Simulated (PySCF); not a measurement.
## Electronic structure of C8H9O (SMILES Cc1[c]cc(CO)cc1) (doublet) in real space

```tsv
atom	x (Å)	y (Å)	z (Å)
C	3.1158	-0.5214	0.1547
C	1.6520	-0.2496	-0.0067
C	0.8834	-0.8277	-0.9801
C	-0.4495	-0.6289	-1.1664
C	-1.1110	0.2436	-0.2959
C	-2.5968	0.4686	-0.4203
O	-3.3252	-0.2004	0.5891
C	-0.3777	0.8511	0.7146
C	0.9753	0.6144	0.8607
H	3.5478	-0.8581	-0.7840
H	3.6381	0.3719	0.4901
H	3.2684	-1.3028	0.8997
H	-0.9928	-1.1175	-1.9630
H	-2.9435	0.1531	-1.4152
H	-2.8323	1.5281	-0.2885
H	-3.1103	-1.1394	0.5531
H	-0.8823	1.5204	1.3965
H	1.5319	1.1011	1.6499
```

Geometry: GFN2-xTB.

Computed with PySCF, UKS B3LYP, pcH-1 on C H O, non-relativistic, mean-field spin-orbit, GIAO.

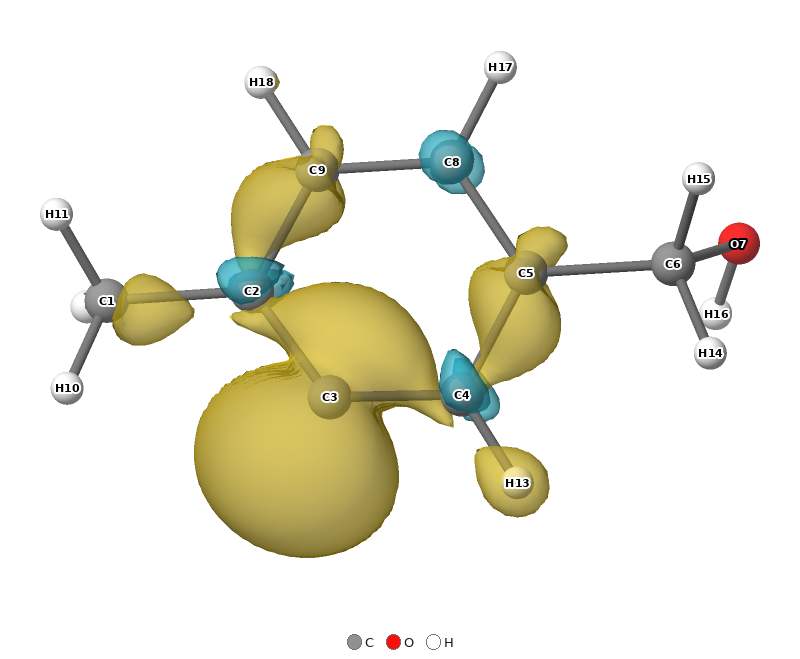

Figure 1. Isosurfaces of the spin density (α minus β) at +0.02 (yellow) and −0.02 e/Å³ (cyan), seen across its widest extent.

### Where is the unpaired spin?

The unpaired spin (1 electron) lies mostly on C3 (about 0.8), in electrons by Hirshfeld's partition.

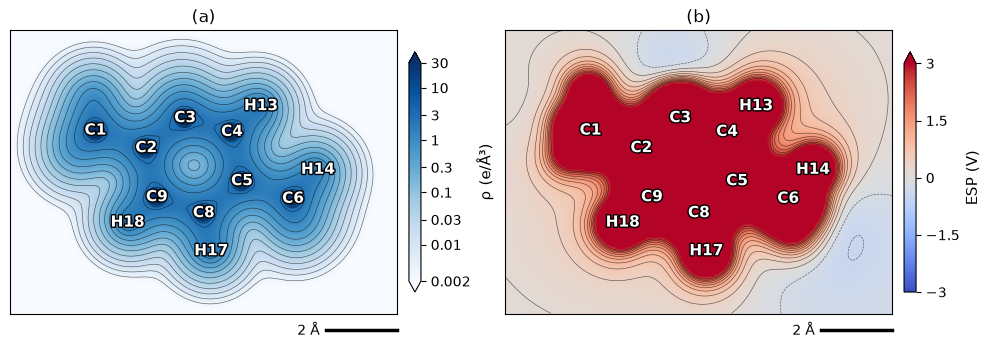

Figure 2. (a) total electron density; (b) molecular electrostatic potential on the plane of atoms C1, C2 and C9.

### Read the bonding off the picture.

The section cuts through C and H sites. C–C (1.36 Å): ρ is about 2.2 e/Å³ halfway. C–C (1.50 Å): ρ is about 1.7 e/Å³ halfway. C–H (1.08 Å): the density is about 2 e/Å³ at the midpoint. In this plane, outside the dense part of the molecule, the potential is most negative (−0.4 V) near H15, which lies off the plane.

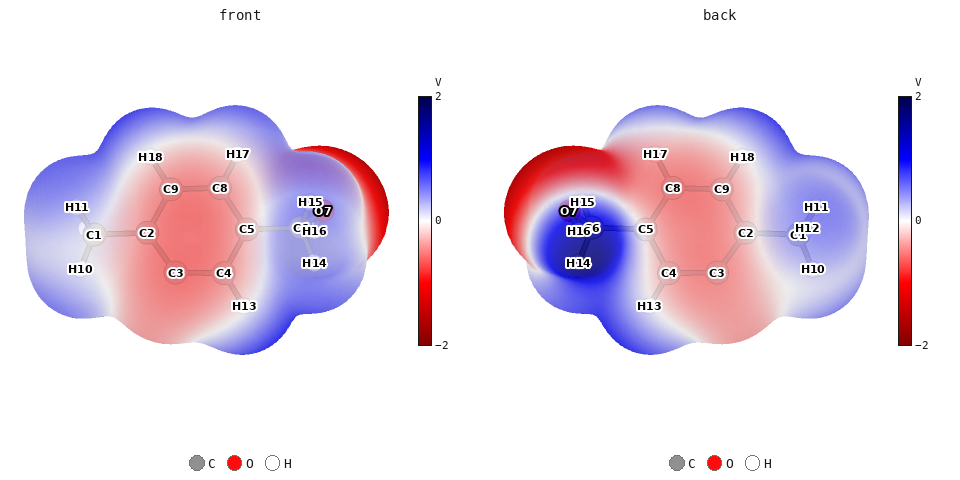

Figure 3. The electrostatic potential painted on the density surface at 0.001 e/bohr³, seen from the front and from behind; the colour scale runs from red (negative) to blue (positive).

### Describe the electrostatic potential map.

The most negative region (about −1.5 V) lies over O7, the most positive (about +1.7 V) over H16. O7 is a likely acceptor of a hydrogen bond.

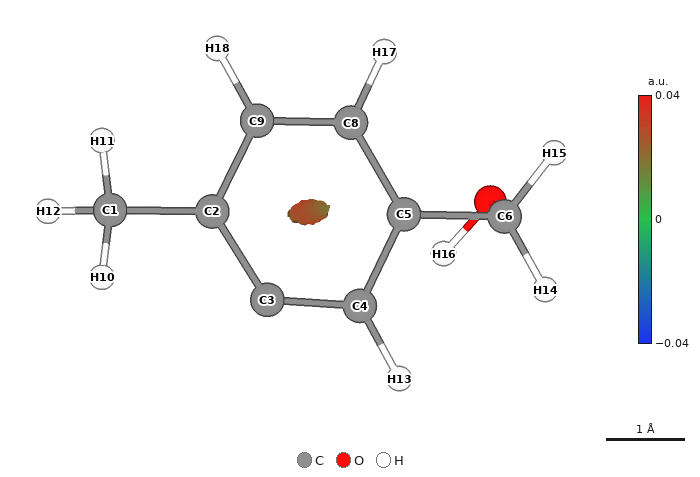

Figure 4. Non-covalent interaction (NCI) plot: the surface where the reduced density gradient is 0.5, for densities under 0.05 a.u., coloured by sign(λ₂)ρ; seen at a tilt.

### Which non-covalent interactions does the plot reveal?

Inside the ring or cage of C2, C3, C4, C5, C8 and C9: steric crowding (red).

The PySCF run behind this (18 atoms in its input) needed 80 s (wall time) on one thread of AMD EPYC 7B13, with a peak memory of 1.1 GiB. The host was shared with other jobs.
